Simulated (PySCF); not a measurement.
# Atomic calculation for Pb²⁺

System: Pb²⁺, configuration 1s2 2s2 2p6 3s2 3p6 3d10 4s2 4p6 4d10 4f14 5s2 5p6 5d10 6s1 7s1, multiplicity 3.
Method: unrestricted PBEsol, ANO-RCC-VTZP, spin-free X2C-1e, Gaussian nucleus (PySCF).

Input:
```python
from pyscf import gto, scf, dft, mp, cc
import basis_set_exchange as bse
mol = gto.M(atom="Pb 0 0 0", charge=2, spin=2, symmetry="D2h",
            basis=gto.basis.parse(bse.get_basis("ANO-RCC-VTZP", elements=["Pb"], fmt="nwchem")),
            nucmod="G")
mf = dft.UKS(mol, xc="PBEsol").sfx2c1e()
mf.irrep_nelec = {'Ag': (13, 11), 'B1g': (3, 3), 'B2g': (3, 3), 'B3g': (3, 3), 'Au': (1, 1), 'B1u': (6, 6), 'B2u': (6, 6), 'B3u': (6, 6)}
mf.kernel()
```

The script is an equivalent of what the driver set up; the driver started from orbitals of its own, so the log can be shorter than this script's would be, and it computed the properties (radii, ⟨L²⟩, response) afterwards. It held the occupations shell by shell, which the script's counts by irreducible representation don't always enforce.

Hardware: 1 CPU thread, shared host.

Log (extracts):
```
damping factor = 0
level_shift factor = 0
DIIS = <class 'pyscf.scf.diis.CDIIS'>
diis_start_cycle = 1
diis_space = 10
diis_damp = 0
SCF conv_tol = 1e-09
SCF conv_tol_grad = None
number electrons alpha = 41  beta = 39
XC functionals = PBEsol
    J. P. Perdew, A. Ruzsinszky, G. I. Csonka, O. A. Vydrov, G. E. Scuseria, L. A. Constantin, X. Zhou, and K. Burke.,  Phys. Rev. Lett. 100, 136406 (2008)
    J. P. Perdew, A. Ruzsinszky, G. I. Csonka, O. A. Vydrov, G. E. Scuseria, L. A. Constantin, X. Zhou, and K. Burke.,  Phys. Rev. Lett. 100, 136406 (2008)
cycle= 1 E= -20877.6542854751  delta_E= -0.0179  |g|= 0.18  |ddm|= 0.11
cycle= 2 E= -20877.6543786347  delta_E= -9.32e-05  |g|= 0.157  |ddm|= 0.0559
cycle= 3 E= -20877.6570643684  delta_E= -0.00269  |g|= 0.0116  |ddm|= 0.0332
cycle= 4 E= -20877.6570885515  delta_E= -2.42e-05  |g|= 0.000188  |ddm|= 0.00358
cycle= 5 E= -20877.6570885606  delta_E= -9.07e-09  |g|= 4.1e-06  |ddm|= 8.05e-05
cycle= 6 E= -20877.6570885606  delta_E= 7.28e-12  |g|= 2.81e-07  |ddm|= 1.63e-06
converged SCF energy = -20877.6570885606  <S^2> = 2.0005564  2S+1 = 3.0003709
```

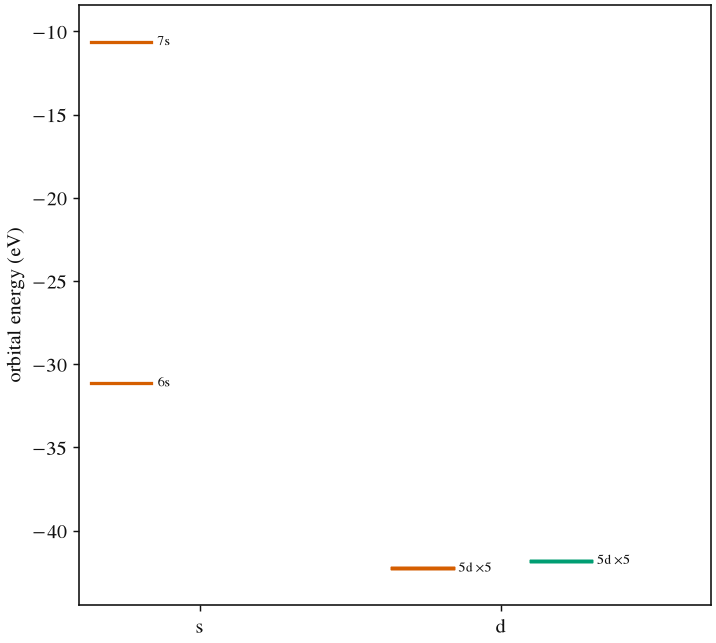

Fig. 1: Orbital energies of the mean field, from the top down to −42.3 eV, by angular momentum, α spin at the left of each column and β at the right; ×n counts the orbitals under one label. Empty levels that the record names by l alone aren't drawn. The highest filled orbital is 7s α at −10.6 eV, the lowest empty one s β at −29.9 eV.

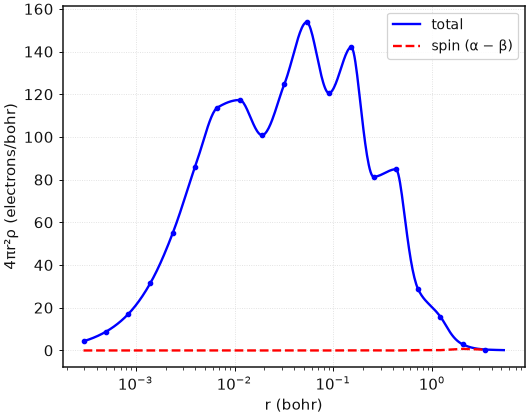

Fig. 2: Spherically averaged radial density 4πr²ρ of the mean field and its spin part; markers are the stored points, which are sparse, and the line is a monotone interpolation between them. The largest stored value is 154 electrons/bohr at r = 0.054 bohr. Root-mean-square radii of the shells: 4f 0.497, 5s 0.905, 5p 1.04, 5d 1.38, 6s 2.26, 7s 4.37 bohr.

Key numbers:

| quantity | value |
| --- | --- |
| outcome | converged |
| total energy | −20877.6571 hartree |
| ⟨S²⟩ | 2.001 |
| SCF iterations | 6 |
| CPU time | 20 s (integrals apart) |

Notes:

The driver held the occupations shell by shell, and empty p levels lie below the filled 7s. Radii and densities are those of the two-component orbitals, without the picture-change correction, so the innermost s shells come out slightly too small (about 1 % for 1s near Z = 40, more for heavier atoms). This is not the ground configuration of the species. To bear in mind: unstable response matrix: no polarizability.
